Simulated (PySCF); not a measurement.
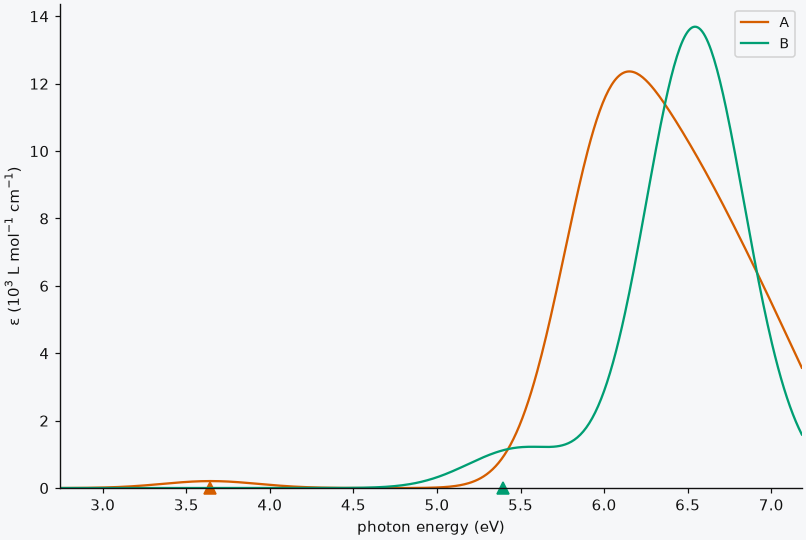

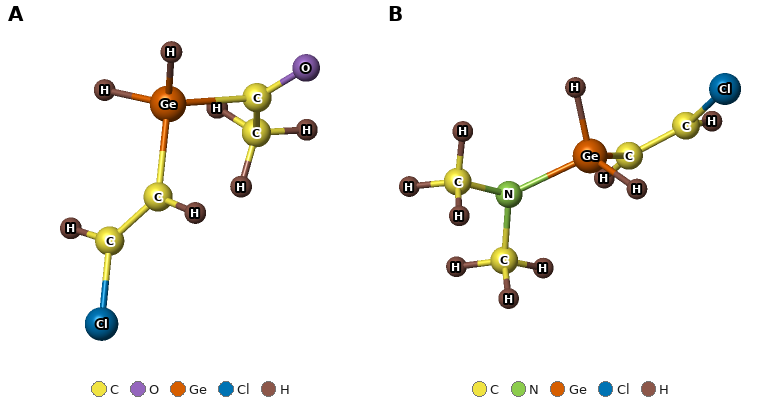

Related molecules: A is C₄H₇ClGeO, SMILES C[C](=O)[GeH2]/[CH]=C/Cl, singlet; B is C₄H₁₀ClGeN, SMILES C[N](C)[GeH2]/[CH]=C\Cl, singlet. Vertical TDDFT absorption, CAM-B3LYP/def2-SVPD with PySCF 2.14.0, at a GFN2-xTB geometry (no frequency check); Gaussians of 1/e half-width 0.40 eV, triangles mark S1, and the range ends where the computed states of one molecule run out.

How does the lowest singlet move?

A: 3.64 eV (f = 0.005, mainly HOMO → LUMO (76 %)); B: 5.39 eV (f = 0.018, mainly HOMO → LUMO (92 %)). From A to B it shifts 1.75 eV to the blue.

And the brightest state of each within the range drawn?

A: S2 at 6.01 eV, f = 0.24; B: S4 at 6.53 eV, f = 0.19.

Limits of at least one run: core orbitals are frozen in the response; one conformer of a flexible molecule; the tight-binding geometry is rougher than a DFT one and adds to the error.

Timing: of two timed runs behind this (TDDFT CAM-B3LYP/def2-SVPD; inputs of 14 to 17 atoms), the shorter took 88 s of wall time and the longer 1.7 min, on one thread of Arm Neoverse V2. The hosts were shared with other jobs.
